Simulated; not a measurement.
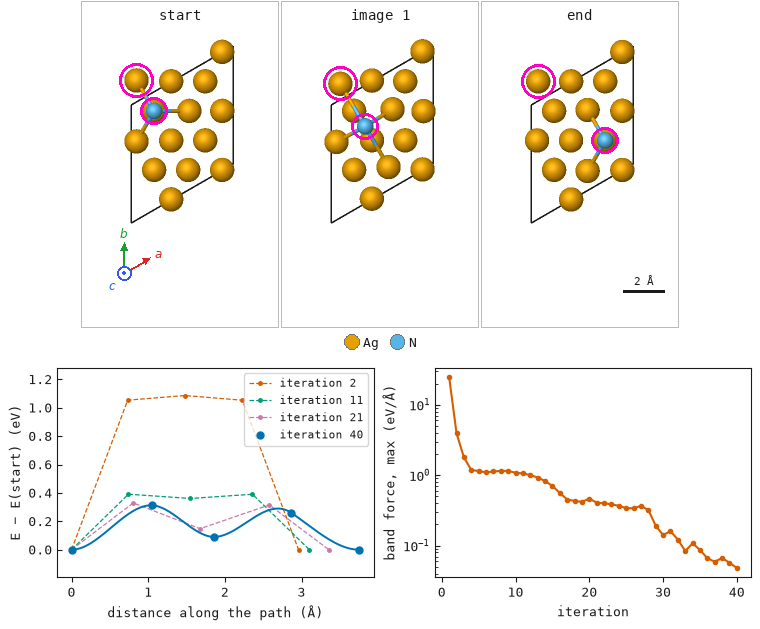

A search for the minimum-energy path of N on Ag(111) (13 atoms in the cell) by the nudged elastic band. Images are numbered from 0 (start) to 4 (end). The plot follows the band through its iterations. Style: ball-and-stick. Shown: the simulation cell, with the vacuum cut short (origin moved), along the c axis. The atoms that move most are ringed. Bonds to atoms that aren't drawn are left out.

Computed with an electronic-structure code, DFT PBE, scalar-relativistic, plane waves, PAW. Settings: plane-wave cutoff 420 eV; k-point mesh 3 × 3 × 1; Fermi-Dirac smearing 0.05 eV; 4 atoms held fixed; 3 movable images; climbing image; force threshold 0.05 eV/Å; iteration limit 50; spring constant 0.05 eV/Å²; optimiser FIRE.

Question: Did the band converge, and can the barrier be trusted?

Answer: The run is converged, with reservations. The band converged in 40 iterations. The largest component of the band force went from 25 to 0.048 eV/Å. The climbing image converged on the top of the path. Its curvatures weren't checked. The spring constant is far from the usual few eV/Å², which spoils the spacing or the steps. The first iteration put the highest image at 6.27 eV. The two ends have the same energy, and the highest point, image 1, lies 0.31 eV above the start. The profile has 2 maxima (images 1, 3) with a dip at image 2 (+0.09 eV), so the process runs in steps.

Limits of the set-up: the cell has an odd number of electrons but was run without spin polarisation; the periodic images lie only 5.8 Å apart, so the values are limited by the cell's size.

PAW datasets: the set soft_1.

Time and hardware: the PBE path search behind this (13 atoms in its input) needed 12 min (wall time) on 4 threads of Intel Xeon Platinum 8488C (Sapphire Rapids), with a peak memory of 2.4 GiB. The command was `dft run input.yaml --threads 4 --pin off --max-ram 10240MiB --backend cpu --events-out ev --progress --plain --runs-dir out`. The host was shared, so the time is rough. The program was a development build.
